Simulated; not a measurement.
# LuPt: what a guessed cell relaxes into

Where does this trial cell of LuPt go when cell and atoms are let free?

Computed with an electronic-structure code (DFT PBE, scalar-relativistic, plane waves, PAW, unless a step's input says otherwise).

### Step 1. The starting structure

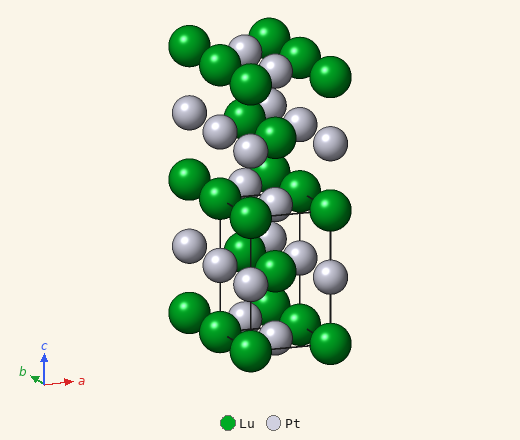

Start, viewed slightly off an axis; lutetium green, platinum light grey. 1×2×2 cells are drawn. Atoms on the faces are drawn again on the opposite ones. The cell drawn here is the conventional one.

Structure file:

```xyz
2
Lattice="-1.8387 1.8387 2.9582 1.8387 -1.8387 2.9582 1.8387 1.8387 -2.9582" Properties=species:S:1:pos:R:3 pbc="T T T"
Lu    0.0000    0.0000    0.0000
Pt    0.0000    0.0000    2.9582
```

The cell is invented: species swapped into a database cell of TlF (I4/mmm, No. 139), with Lu on the Tl sites and Pt on the F sites. The dimensions are guesses.

### Step 2. A first look at the guess

Input file input.yaml:

```yaml
crystal:
  lattice:
    - [-1.83873807, 1.83873807, 2.95822215]
    - [1.83873807, -1.83873807, 2.95822215]
    - [1.83873807, 1.83873807, -2.95822215]
  atoms:
    - { symbol: Lu, position: [0.0, 0.0, 0.0] }
    - { symbol: Pt, position: [0.5, 0.5, 0.0] }
basis:
  ecutwfc: 420
kpoints:
  mp_grid: { grid: [6, 6, 6] }
hamiltonian:
  xc: pbe
scf:
  occupations: { method: gaussian, width: 0.1 }
  lower_state_search: "off"
output:
  forces: true
  stress: true
  eigenvalues: true
```

Command:

```
> dft run input.yaml --threads 1 --pin off --max-ram 2560MiB --backend cpu --events-out ev --progress --plain --runs-dir out
```

Log, shortened:

```text
[...]
SCF converged after 7 iterations
Free energy (F): -27256.976394 eV
[...]
E sigma→0 (E₀):  -27256.973445 eV
Entropy (-TS):   -0.005898 eV (-2.949 meV/atom)
Fermi energy:    18.741985 eV
[...]
--- Forces (eV/Å), atoms counted from 1 ---
  atom   1  Lu    -0.00000000    -0.00000000    -0.00000000
  atom   2  Pt     0.00000000     0.00000000    -0.00000000
[...]
--- Stress (GPa, compression-positive) ---
       30.607650      -0.000000      -0.000000
       -0.000000      30.607650      -0.000000
       -0.000000       0.000000      -0.459431
  P = ⅓ Tr σ = 20.2520 GPa (202.520 kbar)
--- Band table (eV; the first three rows and the last of 30) ---
  k-point 0: bands = ["-79.6278", "-36.8655", "-33.9852", "-33.9852", "-33.7695", "-7.6026", "-7.6026", "-7.5008", "11.0488", "13.6452", "13.8762", "14.3343", "14.3393", "14.3393", "14.3420", "14.3584", "14.3938", "14.4132", "14.4132", "14.8426", "14.8426", "23.6871", "23.6871", [...]
[...]
```

It took 2.3 s on 1 thread of Arm Neoverse V1, shared host; peak memory 0.32 GiB.

Read-out: pressure 20.3 GPa, largest force 0.00 eV/Å, gap on this mesh none (metal). A cheap, loose relaxation comes first.

### Step 3. Rough relaxation on the coarse mesh

Edit input.yaml of step 2 so:

```diff
@@ -21 +21,6 @@
   eigenvalues: true
+relax:
+  adjacent_minimum: "off"
+  f_tol: 0.04
+  max_steps: 70
+  cell: { stress_tol: 0.4 }
```

Command:

```
> dft run input.yaml --threads 1 --pin off --max-ram 2560MiB --backend cpu --events-out ev --progress --plain --runs-dir out
```

Log:

```text
Warning: RAYON_NUM_THREADS=1 ignored (pool sized by the plan → 1); use --threads N
Engine: dft, aarch64-unknown-linux-gnu
Pseudopotentials: kind: paw
Pseudopotential: Lu, paw, valence charge 25, recommended cutoff 420 eV (normal), Lu.paw
Pseudopotential: Pt, paw, valence charge 18, recommended cutoff 420 eV (normal), Pt.paw
Functional definition: PBE
  parameter kappa = 0.804
  parameter beta = 0.06672455060314922
  exchange = pbe_x(kappa = kappa, mu = beta*pi^2/3)
  correlation = pbe_c(beta = beta)
Crystal: 2 atoms, lattice volume = 40.006 Å³
Basis set: ecut = 420 eV, 789 PW (Γ), exchange–correlation on 54×54×54 points (8 copies of the dense FFT grid, shifted against one another)
Bands: 26, of which v1, the nominal top of the filled ones, is band 22 counted from 1 (21 counted from 0)
Symmetry: 16 space group operations
Space group: I4/mmm (ITA 139), of the structure as read, at distance tolerance 3.4e-5 Å
k-points: 30 of 216
Non-local potential: Lu, projectors of the file, l = 0: 3, l = 1: 2, l = 2: 2, l = 3: 3
Non-local potential: Pt, projectors of the file, l = 0: 3, l = 1: 2, l = 2: 2, l = 3: 1
PAW form: soft (Blöchl's): semilocal exchange-correlation on the pseudo side does not see the compensation charge
PAW one-centre angular grid: Lu, 590 points (default); XC on 64 Gauss nodes
PAW one-centre angular grid: Pt, 590 points (default); XC on 64 Gauss nodes
Initial density: superposition of atomic densities (neutral atoms: chi_scale 0, normalization atom), corrected by the library's trained network
Initial wavefunctions: pseudopotential atomic-orbital guess
Functional: x = pbe(κ = 0.804, μ = 0.2195149727645171), c = pbe(β = 0.06672455060314922)
SCF iter   1: F=—  HF=-27256.979414 eV  |F-HF|=—  |Δ(HF+E_count)|=         —  Δρ=3.77e-3  dr2=8.11e-3  ethr=1.77e-3  ⟨swp⟩=5.5  Hψ=3986  notcnv=0
preconditioner: auto → Kerker (q_TF=auto, 2.761 Å⁻¹)  [metal: Δε(μ)=0.091 eV  Ē_g=11.627 eV  σ=0.100 eV  W_gap=0.46  n_scr=14 (ndim 8)  ℏωp=33.7 eV  f_vac=0.000  D(μ)=1.14/eV (n_scr^D=10)]
SCF iter   2: F=—  HF=-27256.976637 eV  |F-HF|=—  |Δ(HF+E_count)|=   2.78e-3  Δρ=1.62e-3  dr2=1.18e-3  ethr=1.89e-5  ⟨swp⟩=2.4  Hψ=1743  notcnv=0
SCF iter   3: F=—  HF=-27256.976476 eV  |F-HF|=—  |Δ(HF+E_count)|=   1.60e-4  Δρ=8.79e-4  dr2=1.82e-4  ethr=2.75e-6  ⟨swp⟩=2.4  Hψ=1400  notcnv=0
SCF iter   4: F=—  HF=-27256.976419 eV  |F-HF|=—  |Δ(HF+E_count)|=   5.72e-5  Δρ=4.22e-4  dr2=6.74e-5  ethr=4.23e-7  ⟨swp⟩=3.2  Hψ=1628  notcnv=0
SCF iter   5: F=—  HF=-27256.976395 eV  |F-HF|=—  |Δ(HF+E_count)|=   2.38e-5  Δρ=1.51e-4  dr2=1.21e-5  ethr=1.57e-7  ⟨swp⟩=2.6  Hψ=1561  notcnv=0
SCF iter   6: F=—  HF=-27256.976394 eV  |F-HF|=—  |Δ(HF+E_count)|=   1.34e-6  Δρ=4.29e-5  dr2=5.39e-7  ethr=2.81e-8  ⟨swp⟩=2.3  Hψ=1236  notcnv=0
SCF iter   7: F=-27256.976394 eV  HF=-27256.976394 eV  |F-HF|=1.76e-8  |Δ(HF+E_count)|=   3.85e-8  Δρ=1.14e-5  dr2=4.60e-8  ethr=2.33e-10  ⟨swp⟩=10.0  Hψ=5293  notcnv=0
SCF 1 converged in 7 iterations: F = -27256.976394 eV  dr2 = 4.60e-8
relax step   1: F+E_penalty+E_count = -27256.97639401 eV  Δ(F+E_penalty+E_count) = +0.000e0 eV  max|allowed force component| = 7.179e-29 eV/Å  Δτ_max = 0.0000 Å  P = +20.252 GPa  Ω = 40.006 Å³  (7 SCF iters, dr2 threshold 1.00e-7 eV, accepted)
Crystal: 2 atoms, lattice volume = 43.959 Å³
Basis set: ecut = 420 eV, 885 PW (Γ), exchange–correlation on 54×54×54 points (8 copies of the dense FFT grid, shifted against one another)
Initial density: handed on by an earlier stage of this run
Initial wavefunctions: those handed on with the density
iter 1 solved again at ethr=4.70e-4 eV; its pass at ethr=3.10e-3 eV (dr2=2.02e-1 eV) is discarded
SCF iter   1: F=—  HF=-27257.495266 eV  |F-HF|=—  |Δ(HF+E_count)|=         —  Δρ=1.60e-2  dr2=2.04e-1  ethr=4.70e-4  ⟨swp⟩=2.0  Hψ=6371  notcnv=0
preconditioner: auto → Kerker (q_TF=auto, 2.718 Å⁻¹)  [metal: Δε(μ)=0.083 eV  Ē_g=11.315 eV  σ=0.100 eV  W_gap=0.44  n_scr=14 (ndim 8)  ℏωp=32.2 eV  f_vac=0.000  D(μ)=1.05/eV (n_scr^D=8)]
SCF iter   2: F=—  HF=-27257.453462 eV  |F-HF|=—  |Δ(HF+E_count)|=   4.18e-2  Δρ=6.01e-3  dr2=2.41e-2  ethr=4.70e-4  ⟨swp⟩=2.7  Hψ=1259  notcnv=0
SCF iter   3: F=—  HF=-27257.448201 eV  |F-HF|=—  |Δ(HF+E_count)|=   5.26e-3  Δρ=3.04e-3  dr2=4.98e-3  ethr=5.60e-5  ⟨swp⟩=2.4  Hψ=1507  notcnv=0
SCF iter   4: F=—  HF=-27257.448340 eV  |F-HF|=—  |Δ(HF+E_count)|=   1.39e-4  Δρ=2.03e-3  dr2=1.03e-3  ethr=1.16e-5  ⟨swp⟩=3.4  Hψ=2046  notcnv=0  defer=1
SCF iter   5: F=—  HF=-27257.446671 eV  |F-HF|=—  |Δ(HF+E_count)|=   1.67e-3  Δρ=5.65e-4  dr2=1.56e-4  ethr=2.39e-6  ⟨swp⟩=4.0  Hψ=2077  notcnv=0  defer=2
SCF iter   6: F=—  HF=-27257.446657 eV  |F-HF|=—  |Δ(HF+E_count)|=   1.46e-5  Δρ=2.69e-4  dr2=2.64e-5  ethr=3.62e-7  ⟨swp⟩=3.2  Hψ=2018  notcnv=0  defer=3
SCF iter   7: F=—  HF=-27257.446649 eV  |F-HF|=—  |Δ(HF+E_count)|=   8.14e-6  Δρ=6.76e-5  dr2=1.91e-6  ethr=6.15e-8  ⟨swp⟩=2.9  Hψ=1776  notcnv=0  defer=3
SCF iter   8: F=—  HF=-27257.446649 eV  |F-HF|=—  |Δ(HF+E_count)|=   1.52e-7  Δρ=2.23e-5  dr2=2.08e-7  ethr=4.45e-9  ⟨swp⟩=3.5  Hψ=1952  notcnv=0  defer=3
SCF iter   9: F=-27257.446649 eV  HF=-27257.446649 eV  |F-HF|=3.64e-10  |Δ(HF+E_count)|=   1.02e-8  Δρ=4.14e-6  dr2=5.34e-9  ethr=4.65e-10  ⟨swp⟩=11.4  Hψ=5147  notcnv=0
SCF 2 converged in 9 iterations: F = -27257.446649 eV  dr2 = 5.34e-9
relax step   2: F+E_penalty+E_count = -27257.44664860 eV  Δ(F+E_penalty+E_count) = -4.703e-1 eV  max|allowed force component| = 1.262e-29 eV/Å  Δτ_max = 0.0000 Å  P = +4.718 GPa  Ω = 43.959 Å³  energy of the carried Pulay correction = -2.246e-3 eV  (9 SCF iters, dr2 threshold 2.00e-7 eV, accepted)
Crystal: 2 atoms, lattice volume = 44.551 Å³
iter 1 solved again at ethr=1.95e-5 eV; its pass at ethr=3.10e-3 eV (dr2=8.41e-3 eV) is discarded
SCF iter   1: F=—  HF=-27257.546204 eV  |F-HF|=—  |Δ(HF+E_count)|=         —  Δρ=4.40e-3  dr2=8.88e-3  ethr=1.95e-5  ⟨swp⟩=4.6  Hψ=7462  notcnv=0
preconditioner: auto → none  [insulator: Δε(μ)=0.113 eV  Ē_g=11.304 eV  σ=0.100 eV  W_gap=0.51  n_scr=14 (ndim 8)  ℏωp=32.0 eV  f_vac=0.000  D(μ)=1.47/eV (n_scr^D=14)  ε∞_Penn≈9.0]
SCF iter   2: F=—  HF=-27257.543615 eV  |F-HF|=—  |Δ(HF+E_count)|=   2.59e-3  Δρ=1.72e-3  dr2=1.06e-3  ethr=1.95e-5  ⟨swp⟩=2.4  Hψ=1291  notcnv=0
SCF iter   3: F=—  HF=-27257.543408 eV  |F-HF|=—  |Δ(HF+E_count)|=   2.07e-4  Δρ=3.50e-4  dr2=1.42e-5  ethr=2.46e-6  ⟨swp⟩=2.9  Hψ=1848  notcnv=0
SCF iter   4: F=—  HF=-27257.543406 eV  |F-HF|=—  |Δ(HF+E_count)|=   2.47e-6  Δρ=6.20e-5  dr2=7.79e-7  ethr=3.31e-8  ⟨swp⟩=3.5  Hψ=2131  notcnv=0
SCF iter   5: F=—  HF=-27257.543406 eV  |F-HF|=—  |Δ(HF+E_count)|=   2.57e-7  Δρ=3.88e-5  dr2=5.12e-7  ethr=1.81e-9  ⟨swp⟩=4.0  Hψ=2226  notcnv=0
SCF iter   6: F=-27257.543405 eV  HF=-27257.543405 eV  |F-HF|=1.38e-8  |Δ(HF+E_count)|=   4.67e-7  Δρ=8.53e-6  dr2=1.98e-8  ethr=4.65e-10  ⟨swp⟩=9.4  Hψ=6331  notcnv=0
SCF 3 converged in 6 iterations: F = -27257.543405 eV  dr2 = 1.98e-8
relax step   3: F+E_penalty+E_count = -27257.54340533 eV  Δ(F+E_penalty+E_count) = -9.676e-2 eV  max|allowed force component| = 5.719e-30 eV/Å  Δτ_max = 0.0000 Å  P = +2.180 GPa  Ω = 44.551 Å³  energy of the carried Pulay correction = -2.730e-3 eV  (6 SCF iters, dr2 threshold 2.00e-7 eV, accepted)
Crystal: 2 atoms, lattice volume = 45.176 Å³
Basis set: ecut = 420 eV, 893 PW (Γ), exchange–correlation on 54×54×54 points (8 copies of the dense FFT grid, shifted against one another)
iter 1 solved again at ethr=1.57e-5 eV; its pass at ethr=3.10e-3 eV (dr2=6.77e-3 eV) is discarded
SCF iter   1: F=—  HF=-27257.553759 eV  |F-HF|=—  |Δ(HF+E_count)|=         —  Δρ=2.59e-3  dr2=5.39e-3  ethr=1.57e-5  ⟨swp⟩=4.0  Hψ=6409  notcnv=0
preconditioner: auto → Kerker (q_TF=auto, 2.706 Å⁻¹)  [metal: Δε(μ)=0.066 eV  Ē_g=11.262 eV  σ=0.100 eV  W_gap=0.33  n_scr=14 (ndim 8)  ℏωp=31.7 eV  f_vac=0.000  D(μ)=1.82/eV (n_scr^D=14)]
SCF iter   2: F=—  HF=-27257.552634 eV  |F-HF|=—  |Δ(HF+E_count)|=   1.12e-3  Δρ=9.12e-4  dr2=5.60e-4  ethr=1.25e-5  ⟨swp⟩=2.1  Hψ=975  notcnv=0
SCF iter   3: F=—  HF=-27257.552567 eV  |F-HF|=—  |Δ(HF+E_count)|=   6.77e-5  Δρ=5.35e-4  dr2=1.18e-4  ethr=1.30e-6  ⟨swp⟩=3.2  Hψ=1593  notcnv=0
SCF iter   4: F=—  HF=-27257.552566 eV  |F-HF|=—  |Δ(HF+E_count)|=   8.54e-7  Δρ=3.35e-4  dr2=3.02e-5  ethr=2.74e-7  ⟨swp⟩=3.1  Hψ=2023  notcnv=0
SCF iter   5: F=—  HF=-27257.552526 eV  |F-HF|=—  |Δ(HF+E_count)|=   3.94e-5  Δρ=1.54e-4  dr2=1.47e-5  ethr=7.03e-8  ⟨swp⟩=4.0  Hψ=1999  notcnv=0
SCF iter   6: F=—  HF=-27257.552522 eV  |F-HF|=—  |Δ(HF+E_count)|=   3.96e-6  Δρ=4.65e-5  dr2=1.10e-6  ethr=3.42e-8  ⟨swp⟩=3.6  Hψ=1783  notcnv=0
SCF iter   7: F=—  HF=-27257.552522 eV  |F-HF|=—  |Δ(HF+E_count)|=   1.30e-7  Δρ=2.55e-5  dr2=3.64e-7  ethr=2.56e-9  ⟨swp⟩=2.5  Hψ=1480  notcnv=0
SCF iter   8: F=-27257.552522 eV  HF=-27257.552522 eV  |F-HF|=9.15e-9  |Δ(HF+E_count)|=   4.27e-8  Δρ=5.53e-6  dr2=1.25e-8  ethr=4.65e-10  ⟨swp⟩=9.4  Hψ=4958  notcnv=0
SCF 4 converged in 8 iterations: F = -27257.552522 eV  dr2 = 1.25e-8
relax step   4: F+E_penalty+E_count = -27257.55252230 eV  Δ(F+E_penalty+E_count) = -9.117e-3 eV  max|allowed force component| = 7.652e-29 eV/Å  Δτ_max = 0.0000 Å  P = +0.683 GPa  Ω = 45.176 Å³  energy of the carried Pulay correction = -3.081e-3 eV  (8 SCF iters, dr2 threshold 2.00e-7 eV, accepted)
Crystal: 2 atoms, lattice volume = 45.493 Å³
iter 1 solved again at ethr=3.38e-6 eV; its pass at ethr=3.10e-3 eV (dr2=1.45e-3 eV) is discarded
SCF iter   1: F=—  HF=-27257.553833 eV  |F-HF|=—  |Δ(HF+E_count)|=         —  Δρ=1.32e-3  dr2=1.40e-3  ethr=3.38e-6  ⟨swp⟩=4.5  Hψ=5980  notcnv=0
preconditioner: auto → none  [insulator: Δε(μ)=0.121 eV  Ē_g=11.251 eV  σ=0.100 eV  W_gap=0.57  n_scr=14 (ndim 8)  ℏωp=31.6 eV  f_vac=0.000  D(μ)=1.89/eV (n_scr^D=14)  ε∞_Penn≈8.9]
SCF iter   2: F=—  HF=-27257.553544 eV  |F-HF|=—  |Δ(HF+E_count)|=   2.89e-4  Δρ=4.01e-4  dr2=1.06e-4  ethr=3.25e-6  ⟨swp⟩=2.1  Hψ=1055  notcnv=0
SCF iter   3: F=—  HF=-27257.553518 eV  |F-HF|=—  |Δ(HF+E_count)|=   2.60e-5  Δρ=1.04e-4  dr2=2.39e-6  ethr=2.45e-7  ⟨swp⟩=3.1  Hψ=1826  notcnv=0
SCF iter   4: F=—  HF=-27257.553518 eV  |F-HF|=—  |Δ(HF+E_count)|=   2.64e-7  Δρ=3.30e-5  dr2=3.15e-7  ethr=5.56e-9  ⟨swp⟩=3.4  Hψ=2094  notcnv=0
SCF iter   5: F=—  HF=-27257.553518 eV  |F-HF|=—  |Δ(HF+E_count)|=   6.07e-8  Δρ=1.20e-5  dr2=5.13e-8  ethr=7.32e-10  ⟨swp⟩=3.0  Hψ=1937  notcnv=0
SCF iter   6: F=-27257.553518 eV  HF=-27257.553518 eV  |F-HF|=1.91e-8  |Δ(HF+E_count)|=   6.20e-8  Δρ=5.94e-6  dr2=1.16e-8  ethr=1.19e-10  ⟨swp⟩=9.2  Hψ=4702  notcnv=0
SCF 5 converged in 6 iterations: F = -27257.553518 eV  dr2 = 1.16e-8
relax step   5: F+E_penalty+E_count = -27257.55351817 eV  Δ(F+E_penalty+E_count) = -9.959e-4 eV  max|allowed force component| = 2.958e-31 eV/Å  Δτ_max = 0.0000 Å  P = -0.027 GPa  Ω = 45.493 Å³  energy of the carried Pulay correction = -3.259e-3 eV  (6 SCF iters, dr2 threshold 2.00e-7 eV, accepted)
Initial wavefunctions: pseudopotential atomic-orbital guess (no wavefunctions were taken with the density)
iter 1 solved again at ethr=1.93e-8 eV; its pass at ethr=3.10e-3 eV (dr2=8.28e-6 eV) is discarded
SCF iter   1: F=—  HF=-27257.556917 eV  |F-HF|=—  |Δ(HF+E_count)|=         —  Δρ=5.00e-4  dr2=7.89e-6  ethr=1.93e-8  ⟨swp⟩=4.8  Hψ=7241  notcnv=0
preconditioner: auto → none  [insulator: Δε(μ)=0.119 eV  Ē_g=11.254 eV  σ=0.100 eV  W_gap=0.56  n_scr=14 (ndim 8)  ℏωp=31.6 eV  f_vac=0.000  D(μ)=1.91/eV (n_scr^D=14)  ε∞_Penn≈8.9]
SCF iter   2: F=—  HF=-27257.557136 eV  |F-HF|=—  |Δ(HF+E_count)|=   2.20e-4  Δρ=2.59e-4  dr2=4.37e-6  ethr=1.83e-8  ⟨swp⟩=3.0  Hψ=1607  notcnv=0
SCF iter   3: F=—  HF=-27257.557176 eV  |F-HF|=—  |Δ(HF+E_count)|=   4.01e-5  Δρ=1.74e-4  dr2=9.87e-7  ethr=1.02e-8  ⟨swp⟩=3.0  Hψ=1628  notcnv=0
SCF iter   4: F=—  HF=-27257.557211 eV  |F-HF|=—  |Δ(HF+E_count)|=   3.44e-5  Δρ=4.59e-5  dr2=7.94e-8  ethr=2.30e-9  ⟨swp⟩=2.0  Hψ=1365  notcnv=0
SCF iter   5: F=—  HF=-27257.557213 eV  |F-HF|=—  |Δ(HF+E_count)|=   2.36e-6  Δρ=6.54e-6  dr2=3.71e-9  ethr=1.85e-10  ⟨swp⟩=2.1  Hψ=1415  notcnv=0
SCF iter   6: F=-27257.557213 eV  HF=-27257.557213 eV  |F-HF|=1.09e-11  |Δ(HF+E_count)|=   3.90e-8  Δρ=7.09e-7  dr2=6.84e-11  ethr=2.98e-12  ⟨swp⟩=7.7  Hψ=4449  notcnv=0
SCF 6 converged in 6 iterations: F = -27257.557213 eV  dr2 = 6.84e-11
relax step   6: F+E_penalty+E_count = -27257.55721318 eV  Δ(F+E_penalty+E_count) = -3.695e-3 eV  max|allowed force component| = 6.114e-30 eV/Å  Δτ_max = 0.0000 Å  P = +0.047 GPa  Ω = 45.493 Å³  stress off target by 8.55e-2 GPa  SCF on the basis re-selected at this cell (its energy is not comparable with the rows above)  (6 SCF iters)
basis re-selected at this cell: Δ(F+E_penalty+E_count) = -3.695e-3 eV, ΔP = +0.074 GPa vs the last step (what re-selecting the basis moved, of the pressure what is left beyond the Pulay correction that the steps carried, after the strain that the cell walked since its last selection, with what the two solves' SCF thresholds leave and, on support functions, any second-order correction that the steps lacked; it is no measure of the basis error at this ecutwfc). This SCF's stress stands 8.55e-2 GPa from its target on what of the cell is left free (relax.cell.stress_tol is 4.00e-1 GPa) and its largest allowed force component is 6.11e-30 eV/Å (relax.f_tol is 4.00e-2 eV/Å): within both
SCF converged after 6 iterations
Free energy (F): -27257.557213 eV
Harris-Foulkes:  -27257.557213 eV  (|F-HF|=1.09e-11)
Internal energy: -27257.547677 eV  (E = F + TS)
E sigma→0 (E₀):  -27257.552445 eV
Entropy (-TS):   -0.009536 eV (-4.768 meV/atom)
Fermi energy:    16.028594 eV
--- Per-component energies (eV) ---
  E_band       = -194.165991
  E_kinetic    = 1059.288472
  E_local      = -8489.233817  (includes V_loc(G=0)·N_el)
  E_nonlocal   = 777.035403
  E_hartree    = 3480.286953
  E_xc         = -481.080058
  E_vxc        = -562.449642  (∫ρ·V_xc dr)
  E_paw        = -16829.609978  (= ΣΔE_a)
  E_vpaw       = 60.619974  (= ΣTr[D̂ρ^β])
  E_aug_tail   = 0.000239  (compensation charges beyond the density's cutoff)
  E_ewald      = -6774.234891
  E_smearing   = -0.009536  (= −TS)
  E_closure    = 0.000000  (closes the sum)
  Σ components = -27257.557213   (vs F -27257.557213, Δ=0.00e0)
--- Forces (eV/Å), atoms counted from 1 ---
  atom   1  Lu     0.00000000     0.00000000    -0.00000000
  atom   2  Pt     0.00000000    -0.00000000    -0.00000000
  max |Σ_I F_I| component: 1.30e-29 eV/Å
--- Stress (GPa, compression-positive) ---
        0.085523      -0.000000       0.000000
       -0.000000       0.085523       0.000000
        0.000000       0.000000      -0.029839
  P = ⅓ Tr σ = 0.0471 GPa (0.471 kbar)
--- Band table (eV; the first three rows and the last of 30) ---
  k-point 0: bands = ["-81.9003", "-39.8388", "-36.1521", "-36.1521", "-36.1502", "-10.4930", "-10.4930", "-10.4921", "9.0025", "11.4004", "11.4063", "11.4063", "11.4065", "11.4424", "11.4425", "11.4425", "12.2268", "12.2309", "12.5189", "12.5275", "12.5275", "20.5258", "20.5258", "20.5288", "22.7150", "22.7289"]
  k-point 1: bands = ["-81.9003", "-39.8387", "-36.1526", "-36.1516", "-36.1507", "-10.5350", "-10.5035", "-10.5025", "9.6779", "11.3593", "11.3987", "11.3991", "11.3998", "11.4228", "11.4230", "11.4304", "12.3053", "12.3479", "12.7430", "12.9396", "12.9468", "19.1195", "19.7960", "19.8004", "20.1517", "22.7813"]
  k-point 2: bands = ["-81.9003", "-39.8365", "-36.1539", "-36.1537", "-36.1517", "-10.5849", "-10.5237", "-10.5226", "11.0135", "11.3770", "11.4049", "11.4052", "11.4091", "11.4155", "11.4186", "11.4187", "11.8845", "12.5821", "13.4299", "13.6710", "13.6742", "16.2386", "19.3910", "19.3940", "19.8121", "22.9653"]
  k-point 29: bands = ["-81.9003", "-39.8345", "-36.1549", "-36.1542", "-36.1542", "-10.5923", "-10.5331", "-10.5331", "11.4111", "11.4151", "11.4151", "11.4189", "11.4248", "11.4248", "11.4343", "11.6639", "11.6738", "12.6938", "13.1462", "13.9315", "13.9315", "15.9279", "19.7302", "20.3918", "20.3918", "21.2853"]
--- Relaxed structure (5 steps of the walk, 5 accepted, 1 SCFs on fresh bases) ---
  F+E_penalty+E_count = -27257.55721318 eV   max|allowed force component| = 6.114e-30 eV/Å   (the final SCF, on the basis selected at the relaxed cell)
  cell:  # Å, volume = 45.4930 Å³
    - [-2.002818572636123, 2.0028185726361225, 2.8353131041382795]
    - [2.002818572636123, -2.0028185726361225, 2.8353131041382795]
    - [2.002818572636123, 2.0028185726361225, -2.8353131041382795]
  atoms:
    - { symbol: Lu, position: [-6.495929757253583e-36, -5.648233336219698e-35, -6.323257680732767e-35] }
    - { symbol: Pt, position: [0.5, 0.5, -8.78446985270435e-35] }
```

It took 17 s on 1 thread of Arm Neoverse V1, shared host; peak memory 0.34 GiB.

Relaxation path:

| step | energy from step 1 (eV/cell) | largest force component (eV/Å) | pressure (GPa) | volume (Å³) |
| --- | --- | --- | --- | --- |
| 1 | 0.0000 | 0.0000 | 20.25 | 40.01 |
| 2 | -0.4703 | 0.0000 | 4.72 | 43.96 |
| 3 | -0.5670 | 0.0000 | 2.18 | 44.55 |
| 4 | -0.5761 | 0.0000 | 0.68 | 45.18 |
| 5 | -0.5771 | 0.0000 | -0.03 | 45.49 |
| 6 | -0.5808 | 0.0000 | 0.05 | 45.49 |

Step 1 is the start. Step 6 repeats the geometry before it on a plane-wave basis chosen anew for that cell, so its energy need not be comparable with the rows above.

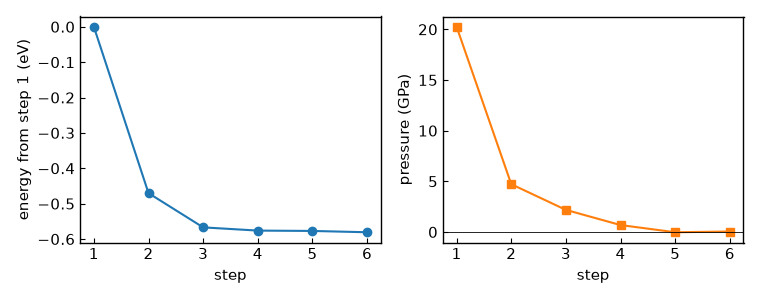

Energy and pressure along the relaxation.

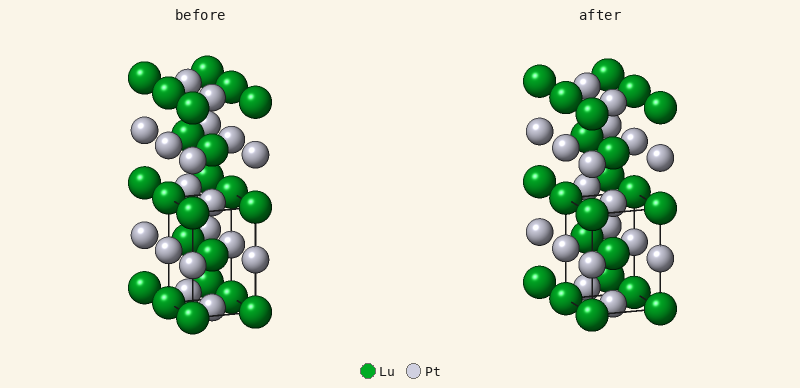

Before and after, at one scale.

Lengths and angles in the start's conventional setting:

|  | before | after | change |
| --- | --- | --- | --- |
| a (Å) | 3.677 | 4.006 | +8.9 % |
| b (Å) | 3.677 | 4.006 | +8.9 % |
| c (Å) | 5.916 | 5.671 | -4.2 % |
| volume (Å³/atom) | 20.00 | 22.75 | +13.7 % |
| shortest distance (Å) | 2.600 | 2.832 | +8.9 % |
| space group (0.01 Å) | I4/mmm | Fm-3m | changed |

The run keeps the 16 symmetry operations of the start, so it could not have lowered the symmetry.

(Continued in part 2 of 2.)
